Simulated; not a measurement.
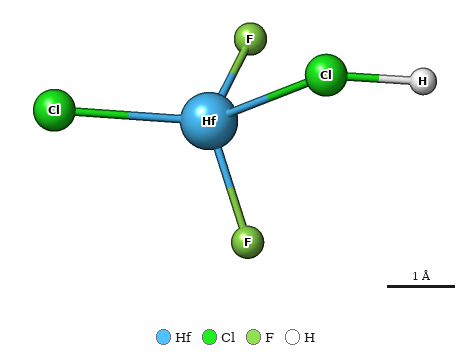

Figure 1. The input geometry (ball-and-stick view, seen at a tilt). Sticks mark near contacts. Bond lengths as drawn: Cl–H 1.47 Å, Cl–Hf 2.36 to 2.54 Å and F–Hf 1.92 Å.

## HfHCl₂F₂: molecular dynamics (part 1 of 4)

HfHCl₂F₂, multiplicity 2, computed with UKS PBE-D4/def2-SVP.

It belongs to a series of runs on one base structure; here: dynamics from the highest image of the converged band.

What the program printed
```
Engine: dft, aarch64-unknown-linux-gnu
Functional definition: PBE
  parameter kappa = 0.804
  parameter beta = 0.06672455060314922
  exchange = pbe_x(kappa = kappa, mu = beta*pi^2/3)
  correlation = pbe_c(beta = beta)
1058 factors; their error is unknown
mean field evaluation 1: about -31776.8792 eV, gradient 3.5e1 eV
mean field evaluation 2: about -31721.7721 eV, gradient 1.3e2 eV
mean field evaluation 4: about -31780.0888 eV, gradient 1.2e1 eV
mean field evaluation 8: about -31781.1329 eV, gradient 7.7e-2 eV
mean field evaluation 16: about -31781.0452 eV, gradient 2.1e-4 eV
mean field -31781.04519839 eV, -1167.9318690748 hartree, gradient 2.4e-5 eV, S^2 0.754242; 0 other end points of the search recorded, 0 dependent functions left out
the calculation of the forces begins
reference -31781.04526937 eV, -1167.9318716833 hartree; 33, 32 occupied and 68, 69 virtual orbitals, 1058 factors
md step     0: t =     0.00 fs  T =   300.0 K  F+E_penalty+E_count = -31781.17667171 eV  E_kin = 0.155112 eV  conserved = -31781.02155971 eV  (33 SCF iters)
these checks for a lower state are left out or cut short: starts, cluster_reference, orbital_swaps, neighbouring_geometries, increment
1058 factors; their error is unknown
mean field -31781.04515415 eV, -1167.9318674488 hartree, gradient 1.2e-5 eV, S^2 0.754333; 0 other end points of the search recorded, 0 dependent functions left out
the calculation of the forces begins
reference -31781.04522513 eV, -1167.9318700575 hartree; 33, 32 occupied and 68, 69 virtual orbitals, 1058 factors
md step     1: t =     0.50 fs  T =   300.1 K  F+E_penalty+E_count = -31781.17672448 eV  E_kin = 0.155165 eV  conserved = -31781.02155949 eV  (36 SCF iters, 3 dispersion substeps)
[... from here on the SCF iterations and repeated set-up lines of each step are left out, up to the last step ...]
md step     2: t =     1.00 fs  T =   299.6 K  F+E_penalty+E_count = -31781.17645911 eV  E_kin = 0.154900 eV  conserved = -31781.02155869 eV  (36 SCF iters, 3 dispersion substeps)
md step     3: t =     1.50 fs  T =   298.5 K  F+E_penalty+E_count = -31781.17588576 eV  E_kin = 0.154328 eV  conserved = -31781.02155753 eV  (36 SCF iters, 3 dispersion substeps)
md step     4: t =     2.00 fs  T =   296.8 K  F+E_penalty+E_count = -31781.17502035 eV  E_kin = 0.153464 eV  conserved = -31781.02155612 eV  (36 SCF iters, 3 dispersion substeps)
md step     5: t =     2.50 fs  T =   294.6 K  F+E_penalty+E_count = -31781.17388291 eV  E_kin = 0.152328 eV  conserved = -31781.02155457 eV  (36 SCF iters, 3 dispersion substeps)
md step     6: t =     3.00 fs  T =   291.9 K  F+E_penalty+E_count = -31781.17249609 eV  E_kin = 0.150943 eV  conserved = -31781.02155283 eV  (35 SCF iters, 3 dispersion substeps)
md step     7: t =     3.50 fs  T =   288.8 K  F+E_penalty+E_count = -31781.17088406 eV  E_kin = 0.149333 eV  conserved = -31781.02155102 eV  (36 SCF iters, 3 dispersion substeps)
md step     8: t =     4.00 fs  T =   285.3 K  F+E_penalty+E_count = -31781.16907161 eV  E_kin = 0.147522 eV  conserved = -31781.02154944 eV  (36 SCF iters, 3 dispersion substeps)
md step     9: t =     4.50 fs  T =   281.5 K  F+E_penalty+E_count = -31781.16708270 eV  E_kin = 0.145535 eV  conserved = -31781.02154792 eV  (36 SCF iters, 3 dispersion substeps)
md step    10: t =     5.00 fs  T =   277.3 K  F+E_penalty+E_count = -31781.16494060 eV  E_kin = 0.143394 eV  conserved = -31781.02154651 eV  (36 SCF iters, 3 dispersion substeps)
md step    11: t =     5.50 fs  T =   272.9 K  F+E_penalty+E_count = -31781.16266734 eV  E_kin = 0.141122 eV  conserved = -31781.02154519 eV  (36 SCF iters, 3 dispersion substeps)
md step    12: t =     6.00 fs  T =   268.3 K  F+E_penalty+E_count = -31781.16028357 eV  E_kin = 0.138740 eV  conserved = -31781.02154398 eV  (35 SCF iters, 3 dispersion substeps)
md step    13: t =     6.50 fs  T =   263.5 K  F+E_penalty+E_count = -31781.15780847 eV  E_kin = 0.136266 eV  conserved = -31781.02154286 eV  (34 SCF iters, 3 dispersion substeps)
md step    14: t =     7.00 fs  T =   258.6 K  F+E_penalty+E_count = -31781.15525983 eV  E_kin = 0.133718 eV  conserved = -31781.02154184 eV  (35 SCF iters, 3 dispersion substeps)
md step    15: t =     7.50 fs  T =   253.6 K  F+E_penalty+E_count = -31781.15265409 eV  E_kin = 0.131113 eV  conserved = -31781.02154089 eV  (35 SCF iters, 3 dispersion substeps)
md step    16: t =     8.00 fs  T =   248.5 K  F+E_penalty+E_count = -31781.15000652 eV  E_kin = 0.128466 eV  conserved = -31781.02154002 eV  (35 SCF iters, 3 dispersion substeps)
md step    17: t =     8.50 fs  T =   243.3 K  F+E_penalty+E_count = -31781.14733128 eV  E_kin = 0.125792 eV  conserved = -31781.02153921 eV  (34 SCF iters, 3 dispersion substeps)
md step    18: t =     9.00 fs  T =   238.1 K  F+E_penalty+E_count = -31781.14464158 eV  E_kin = 0.123103 eV  conserved = -31781.02153845 eV  (34 SCF iters, 3 dispersion substeps)
md step    19: t =     9.50 fs  T =   232.9 K  F+E_penalty+E_count = -31781.14194983 eV  E_kin = 0.120412 eV  conserved = -31781.02153774 eV  (34 SCF iters, 3 dispersion substeps)
md step    20: t =    10.00 fs  T =   227.7 K  F+E_penalty+E_count = -31781.13926763 eV  E_kin = 0.117731 eV  conserved = -31781.02153707 eV  (35 SCF iters, 3 dispersion substeps)
md step    21: t =    10.50 fs  T =   222.6 K  F+E_penalty+E_count = -31781.13660594 eV  E_kin = 0.115069 eV  conserved = -31781.02153644 eV  (35 SCF iters, 3 dispersion substeps)
md step    22: t =    11.00 fs  T =   217.5 K  F+E_penalty+E_count = -31781.13397495 eV  E_kin = 0.112439 eV  conserved = -31781.02153572 eV  (35 SCF iters, 3 dispersion substeps)
md step    23: t =    11.50 fs  T =   212.5 K  F+E_penalty+E_count = -31781.13138464 eV  E_kin = 0.109849 eV  conserved = -31781.02153517 eV  (35 SCF iters, 3 dispersion substeps)
md step    24: t =    12.00 fs  T =   207.5 K  F+E_penalty+E_count = -31781.12884396 eV  E_kin = 0.107309 eV  conserved = -31781.02153465 eV  (35 SCF iters, 3 dispersion substeps)
md step    25: t =    12.50 fs  T =   202.7 K  F+E_penalty+E_count = -31781.12636146 eV  E_kin = 0.104827 eV  conserved = -31781.02153421 eV  (35 SCF iters, 3 dispersion substeps)
md step    26: t =    13.00 fs  T =   198.1 K  F+E_penalty+E_count = -31781.12394494 eV  E_kin = 0.102411 eV  conserved = -31781.02153380 eV  (34 SCF iters, 3 dispersion substeps)
md step    27: t =    13.50 fs  T =   193.5 K  F+E_penalty+E_count = -31781.12160154 eV  E_kin = 0.100068 eV  conserved = -31781.02153340 eV  (35 SCF iters, 3 dispersion substeps)
md step    28: t =    14.00 fs  T =   189.2 K  F+E_penalty+E_count = -31781.11933772 eV  E_kin = 0.097805 eV  conserved = -31781.02153305 eV  (34 SCF iters, 3 dispersion substeps)
md step    29: t =    14.50 fs  T =   184.9 K  F+E_penalty+E_count = -31781.11715914 eV  E_kin = 0.095626 eV  conserved = -31781.02153271 eV  (35 SCF iters, 3 dispersion substeps)
md step    30: t =    15.00 fs  T =   180.9 K  F+E_penalty+E_count = -31781.11507074 eV  E_kin = 0.093538 eV  conserved = -31781.02153247 eV  (35 SCF iters, 3 dispersion substeps)
md step    31: t =    15.50 fs  T =   177.1 K  F+E_penalty+E_count = -31781.11307652 eV  E_kin = 0.091544 eV  conserved = -31781.02153227 eV  (36 SCF iters, 3 dispersion substeps)
md step    32: t =    16.00 fs  T =   173.4 K  F+E_penalty+E_count = -31781.11117970 eV  E_kin = 0.089648 eV  conserved = -31781.02153214 eV  (36 SCF iters, 3 dispersion substeps)
md step    33: t =    16.50 fs  T =   169.9 K  F+E_penalty+E_count = -31781.10938263 eV  E_kin = 0.087851 eV  conserved = -31781.02153205 eV  (36 SCF iters, 3 dispersion substeps)
md step    34: t =    17.00 fs  T =   166.6 K  F+E_penalty+E_count = -31781.10768690 eV  E_kin = 0.086155 eV  conserved = -31781.02153201 eV  (36 SCF iters, 3 dispersion substeps)
md step    35: t =    17.50 fs  T =   163.5 K  F+E_penalty+E_count = -31781.10609333 eV  E_kin = 0.084561 eV  conserved = -31781.02153202 eV  (36 SCF iters, 3 dispersion substeps)
md step    36: t =    18.00 fs  T =   160.7 K  F+E_penalty+E_count = -31781.10460208 eV  E_kin = 0.083070 eV  conserved = -31781.02153206 eV  (35 SCF iters, 3 dispersion substeps)
md step    37: t =    18.50 fs  T =   158.0 K  F+E_penalty+E_count = -31781.10321280 eV  E_kin = 0.081681 eV  conserved = -31781.02153212 eV  (35 SCF iters, 3 dispersion substeps)
md step    38: t =    19.00 fs  T =   155.5 K  F+E_penalty+E_count = -31781.10192468 eV  E_kin = 0.080393 eV  conserved = -31781.02153213 eV  (32 SCF iters, 3 dispersion substeps)
md step    39: t =    19.50 fs  T =   153.2 K  F+E_penalty+E_count = -31781.10073691 eV  E_kin = 0.079205 eV  conserved = -31781.02153220 eV  (36 SCF iters, 3 dispersion substeps)
md step    40: t =    20.00 fs  T =   151.1 K  F+E_penalty+E_count = -31781.09964850 eV  E_kin = 0.078116 eV  conserved = -31781.02153227 eV  (36 SCF iters, 3 dispersion substeps)
md step    41: t =    20.50 fs  T =   149.2 K  F+E_penalty+E_count = -31781.09865865 eV  E_kin = 0.077126 eV  conserved = -31781.02153223 eV  (36 SCF iters, 3 dispersion substeps)
md step    42: t =    21.00 fs  T =   147.4 K  F+E_penalty+E_count = -31781.09776718 eV  E_kin = 0.076235 eV  conserved = -31781.02153224 eV  (36 SCF iters, 3 dispersion substeps)
md step    43: t =    21.50 fs  T =   145.9 K  F+E_penalty+E_count = -31781.09697435 eV  E_kin = 0.075442 eV  conserved = -31781.02153219 eV  (36 SCF iters, 3 dispersion substeps)
md step    44: t =    22.00 fs  T =   144.6 K  F+E_penalty+E_count = -31781.09628127 eV  E_kin = 0.074749 eV  conserved = -31781.02153211 eV  (36 SCF iters, 3 dispersion substeps)
md step    45: t =    22.50 fs  T =   143.4 K  F+E_penalty+E_count = -31781.09568985 eV  E_kin = 0.074158 eV  conserved = -31781.02153190 eV  (36 SCF iters, 3 dispersion substeps)
md step    46: t =    23.00 fs  T =   142.5 K  F+E_penalty+E_count = -31781.09520318 eV  E_kin = 0.073672 eV  conserved = -31781.02153167 eV  (35 SCF iters, 3 dispersion substeps)
md step    47: t =    23.50 fs  T =   141.8 K  F+E_penalty+E_count = -31781.09482505 eV  E_kin = 0.073294 eV  conserved = -31781.02153139 eV  (36 SCF iters, 3 dispersion substeps)
md step    48: t =    24.00 fs  T =   141.2 K  F+E_penalty+E_count = -31781.09456012 eV  E_kin = 0.073029 eV  conserved = -31781.02153108 eV  (35 SCF iters, 3 dispersion substeps)
md step    49: t =    24.50 fs  T =   141.0 K  F+E_penalty+E_count = -31781.09441359 eV  E_kin = 0.072883 eV  conserved = -31781.02153075 eV  (36 SCF iters, 3 dispersion substeps)
md step    50: t =    25.00 fs  T =   140.9 K  F+E_penalty+E_count = -31781.09439087 eV  E_kin = 0.072860 eV  conserved = -31781.02153042 eV  (36 SCF iters, 3 dispersion substeps)
md step    51: t =    25.50 fs  T =   141.1 K  F+E_penalty+E_count = -31781.09449721 eV  E_kin = 0.072967 eV  conserved = -31781.02153013 eV  (35 SCF iters, 3 dispersion substeps)
md step    52: t =    26.00 fs  T =   141.6 K  F+E_penalty+E_count = -31781.09473716 eV  E_kin = 0.073207 eV  conserved = -31781.02152992 eV  (35 SCF iters, 3 dispersion substeps)
md step    53: t =    26.50 fs  T =   142.3 K  F+E_penalty+E_count = -31781.09511416 eV  E_kin = 0.073584 eV  conserved = -31781.02152980 eV  (34 SCF iters, 3 dispersion substeps)
md step    54: t =    27.00 fs  T =   143.3 K  F+E_penalty+E_count = -31781.09562998 eV  E_kin = 0.074100 eV  conserved = -31781.02152982 eV  (35 SCF iters, 3 dispersion substeps)
md step    55: t =    27.50 fs  T =   144.6 K  F+E_penalty+E_count = -31781.09628431 eV  E_kin = 0.074754 eV  conserved = -31781.02152999 eV  (35 SCF iters, 3 dispersion substeps)
md step    56: t =    28.00 fs  T =   146.1 K  F+E_penalty+E_count = -31781.09707442 eV  E_kin = 0.075544 eV  conserved = -31781.02153033 eV  (35 SCF iters, 3 dispersion substeps)
md step    57: t =    28.50 fs  T =   147.9 K  F+E_penalty+E_count = -31781.09799496 eV  E_kin = 0.076464 eV  conserved = -31781.02153083 eV  (32 SCF iters, 3 dispersion substeps)
md step    58: t =    29.00 fs  T =   149.9 K  F+E_penalty+E_count = -31781.09903779 eV  E_kin = 0.077506 eV  conserved = -31781.02153147 eV  (35 SCF iters, 3 dispersion substeps)
md step    59: t =    29.50 fs  T =   152.1 K  F+E_penalty+E_count = -31781.10019229 eV  E_kin = 0.078660 eV  conserved = -31781.02153229 eV  (35 SCF iters, 3 dispersion substeps)
md step    60: t =    30.00 fs  T =   154.6 K  F+E_penalty+E_count = -31781.10144532 eV  E_kin = 0.079912 eV  conserved = -31781.02153322 eV  (34 SCF iters, 3 dispersion substeps)
md step    61: t =    30.50 fs  T =   157.1 K  F+E_penalty+E_count = -31781.10278182 eV  E_kin = 0.081248 eV  conserved = -31781.02153425 eV  (34 SCF iters, 3 dispersion substeps)
md step    62: t =    31.00 fs  T =   159.9 K  F+E_penalty+E_count = -31781.10418516 eV  E_kin = 0.082650 eV  conserved = -31781.02153533 eV  (34 SCF iters, 3 dispersion substeps)
md step    63: t =    31.50 fs  T =   162.7 K  F+E_penalty+E_count = -31781.10563766 eV  E_kin = 0.084101 eV  conserved = -31781.02153625 eV  (34 SCF iters, 3 dispersion substeps)
md step    64: t =    32.00 fs  T =   165.5 K  F+E_penalty+E_count = -31781.10712175 eV  E_kin = 0.085584 eV  conserved = -31781.02153732 eV  (35 SCF iters, 3 dispersion substeps)
md step    65: t =    32.50 fs  T =   168.4 K  F+E_penalty+E_count = -31781.10861961 eV  E_kin = 0.087081 eV  conserved = -31781.02153832 eV  (36 SCF iters, 3 dispersion substeps)
md step    66: t =    33.00 fs  T =   171.3 K  F+E_penalty+E_count = -31781.11011441 eV  E_kin = 0.088575 eV  conserved = -31781.02153923 eV  (36 SCF iters, 3 dispersion substeps)
md step    67: t =    33.50 fs  T =   174.2 K  F+E_penalty+E_count = -31781.11159061 eV  E_kin = 0.090051 eV  conserved = -31781.02153999 eV  (36 SCF iters, 3 dispersion substeps)
md step    68: t =    34.00 fs  T =   177.0 K  F+E_penalty+E_count = -31781.11303445 eV  E_kin = 0.091494 eV  conserved = -31781.02154063 eV  (36 SCF iters, 3 dispersion substeps)
md step    69: t =    34.50 fs  T =   179.7 K  F+E_penalty+E_count = -31781.11443416 eV  E_kin = 0.092893 eV  conserved = -31781.02154109 eV  (36 SCF iters, 3 dispersion substeps)
md step    70: t =    35.00 fs  T =   182.3 K  F+E_penalty+E_count = -31781.11578046 eV  E_kin = 0.094239 eV  conserved = -31781.02154148 eV  (36 SCF iters, 3 dispersion substeps)
md step    71: t =    35.50 fs  T =   184.8 K  F+E_penalty+E_count = -31781.11706627 eV  E_kin = 0.095525 eV  conserved = -31781.02154162 eV  (36 SCF iters, 3 dispersion substeps)
md step    72: t =    36.00 fs  T =   187.1 K  F+E_penalty+E_count = -31781.11828746 eV  E_kin = 0.096746 eV  conserved = -31781.02154165 eV  (36 SCF iters, 3 dispersion substeps)
md step    73: t =    36.50 fs  T =   189.3 K  F+E_penalty+E_count = -31781.11944231 eV  E_kin = 0.097901 eV  conserved = -31781.02154143 eV  (36 SCF iters, 3 dispersion substeps)
md step    74: t =    37.00 fs  T =   191.5 K  F+E_penalty+E_count = -31781.12053207 eV  E_kin = 0.098991 eV  conserved = -31781.02154103 eV  (36 SCF iters, 3 dispersion substeps)
md step    75: t =    37.50 fs  T =   193.4 K  F+E_penalty+E_count = -31781.12156069 eV  E_kin = 0.100020 eV  conserved = -31781.02154047 eV  (35 SCF iters, 3 dispersion substeps)
md step    76: t =    38.00 fs  T =   195.3 K  F+E_penalty+E_count = -31781.12253495 eV  E_kin = 0.100995 eV  conserved = -31781.02153973 eV  (35 SCF iters, 3 dispersion substeps)
md step    77: t =    38.50 fs  T =   197.1 K  F+E_penalty+E_count = -31781.12346456 eV  E_kin = 0.101926 eV  conserved = -31781.02153882 eV  (36 SCF iters, 3 dispersion substeps)
md step    78: t =    39.00 fs  T =   198.9 K  F+E_penalty+E_count = -31781.12436237 eV  E_kin = 0.102825 eV  conserved = -31781.02153785 eV  (36 SCF iters, 3 dispersion substeps)
md step    79: t =    39.50 fs  T =   200.6 K  F+E_penalty+E_count = -31781.12524410 eV  E_kin = 0.103708 eV  conserved = -31781.02153660 eV  (36 SCF iters, 3 dispersion substeps)
md step    80: t =    40.00 fs  T =   202.3 K  F+E_penalty+E_count = -31781.12612928 eV  E_kin = 0.104594 eV  conserved = -31781.02153516 eV  (36 SCF iters, 3 dispersion substeps)
md step    81: t =    40.50 fs  T =   204.1 K  F+E_penalty+E_count = -31781.12704104 eV  E_kin = 0.105508 eV  conserved = -31781.02153347 eV  (36 SCF iters, 3 dispersion substeps)
md step    82: t =    41.00 fs  T =   205.9 K  F+E_penalty+E_count = -31781.12800681 eV  E_kin = 0.106475 eV  conserved = -31781.02153160 eV  (36 SCF iters, 3 dispersion substeps)
md step    83: t =    41.50 fs  T =   208.0 K  F+E_penalty+E_count = -31781.12905817 eV  E_kin = 0.107529 eV  conserved = -31781.02152915 eV  (35 SCF iters, 3 dispersion substeps)
md step    84: t =    42.00 fs  T =   210.2 K  F+E_penalty+E_count = -31781.13023250 eV  E_kin = 0.108706 eV  conserved = -31781.02152680 eV  (35 SCF iters, 3 dispersion substeps)
md step    85: t =    42.50 fs  T =   212.8 K  F+E_penalty+E_count = -31781.13157097 eV  E_kin = 0.110047 eV  conserved = -31781.02152419 eV  (36 SCF iters, 3 dispersion substeps)
md step    86: t =    43.00 fs  T =   215.8 K  F+E_penalty+E_count = -31781.13311918 eV  E_kin = 0.111598 eV  conserved = -31781.02152133 eV  (35 SCF iters, 3 dispersion substeps)
md step    87: t =    43.50 fs  T =   219.3 K  F+E_penalty+E_count = -31781.13492467 eV  E_kin = 0.113407 eV  conserved = -31781.02151812 eV  (35 SCF iters, 3 dispersion substeps)
md step    88: t =    44.00 fs  T =   223.4 K  F+E_penalty+E_count = -31781.13703389 eV  E_kin = 0.115519 eV  conserved = -31781.02151499 eV  (35 SCF iters, 3 dispersion substeps)
md step    89: t =    44.50 fs  T =   228.2 K  F+E_penalty+E_count = -31781.13948616 eV  E_kin = 0.117974 eV  conserved = -31781.02151193 eV  (35 SCF iters, 3 dispersion substeps)
md step    90: t =    45.00 fs  T =   233.6 K  F+E_penalty+E_count = -31781.14230940 eV  E_kin = 0.120800 eV  conserved = -31781.02150903 eV  (35 SCF iters, 3 dispersion substeps)
md step    91: t =    45.50 fs  T =   239.9 K  F+E_penalty+E_count = -31781.14551928 eV  E_kin = 0.124013 eV  conserved = -31781.02150635 eV  (35 SCF iters, 3 dispersion substeps)
md step    92: t =    46.00 fs  T =   246.8 K  F+E_penalty+E_count = -31781.14912486 eV  E_kin = 0.127621 eV  conserved = -31781.02150352 eV  (34 SCF iters, 3 dispersion substeps)
md step    93: t =    46.50 fs  T =   254.6 K  F+E_penalty+E_count = -31781.15314124 eV  E_kin = 0.131640 eV  conserved = -31781.02150121 eV  (35 SCF iters, 3 dispersion substeps)
md step    94: t =    47.00 fs  T =   263.2 K  F+E_penalty+E_count = -31781.15759666 eV  E_kin = 0.136097 eV  conserved = -31781.02149920 eV  (35 SCF iters, 3 dispersion substeps)
md step    95: t =    47.50 fs  T =   272.8 K  F+E_penalty+E_count = -31781.16253434 eV  E_kin = 0.141037 eV  conserved = -31781.02149740 eV  (35 SCF iters, 3 dispersion substeps)
md step    96: t =    48.00 fs  T =   283.4 K  F+E_penalty+E_count = -31781.16800554 eV  E_kin = 0.146509 eV  conserved = -31781.02149625 eV  (31 SCF iters, 3 dispersion substeps)
md step    97: t =    48.50 fs  T =   295.1 K  F+E_penalty+E_count = -31781.17405850 eV  E_kin = 0.152563 eV  conserved = -31781.02149571 eV  (35 SCF iters, 3 dispersion substeps)
md step    98: t =    49.00 fs  T =   308.0 K  F+E_penalty+E_count = -31781.18073151 eV  E_kin = 0.159235 eV  conserved = -31781.02149622 eV  (35 SCF iters, 3 dispersion substeps)
md step    99: t =    49.50 fs  T =   322.1 K  F+E_penalty+E_count = -31781.18804678 eV  E_kin = 0.166549 eV  conserved = -31781.02149779 eV  (35 SCF iters, 3 dispersion substeps)
md step   100: t =    50.00 fs  T =   337.5 K  F+E_penalty+E_count = -31781.19600877 eV  E_kin = 0.174508 eV  conserved = -31781.02150051 eV  (35 SCF iters, 3 dispersion substeps)
md step   101: t =    50.50 fs  T =   354.1 K  F+E_penalty+E_count = -31781.20460338 eV  E_kin = 0.183099 eV  conserved = -31781.02150440 eV  (34 SCF iters, 3 dispersion substeps)
md step   102: t =    51.00 fs  T =   371.9 K  F+E_penalty+E_count = -31781.21379818 eV  E_kin = 0.192289 eV  conserved = -31781.02150938 eV  (34 SCF iters, 3 dispersion substeps)
md step   103: t =    51.50 fs  T =   390.7 K  F+E_penalty+E_count = -31781.22354347 eV  E_kin = 0.202028 eV  conserved = -31781.02151535 eV  (34 SCF iters, 3 dispersion substeps)
md step   104: t =    52.00 fs  T =   410.5 K  F+E_penalty+E_count = -31781.23377376 eV  E_kin = 0.212252 eV  conserved = -31781.02152213 eV  (34 SCF iters, 3 dispersion substeps)
md step   105: t =    52.50 fs  T =   431.1 K  F+E_penalty+E_count = -31781.24441027 eV  E_kin = 0.222881 eV  conserved = -31781.02152946 eV  (34 SCF iters, 3 dispersion substeps)
md step   106: t =    53.00 fs  T =   452.2 K  F+E_penalty+E_count = -31781.25536408 eV  E_kin = 0.233827 eV  conserved = -31781.02153704 eV  (34 SCF iters, 3 dispersion substeps)
```

Time and hardware: the PBE-D4/def2-SVP dynamics run behind this (6 atoms in its input) took 7.5 min of wall time on 4 threads of Arm Neoverse V1, with a peak memory of 0.19 GiB. Launch command: `dft run input.yaml --threads 4 --pin off --max-ram 5120MiB --backend cpu --events-out ev --progress --plain --runs-dir out`. The host was shared, so the time is rough. The program was a development build.
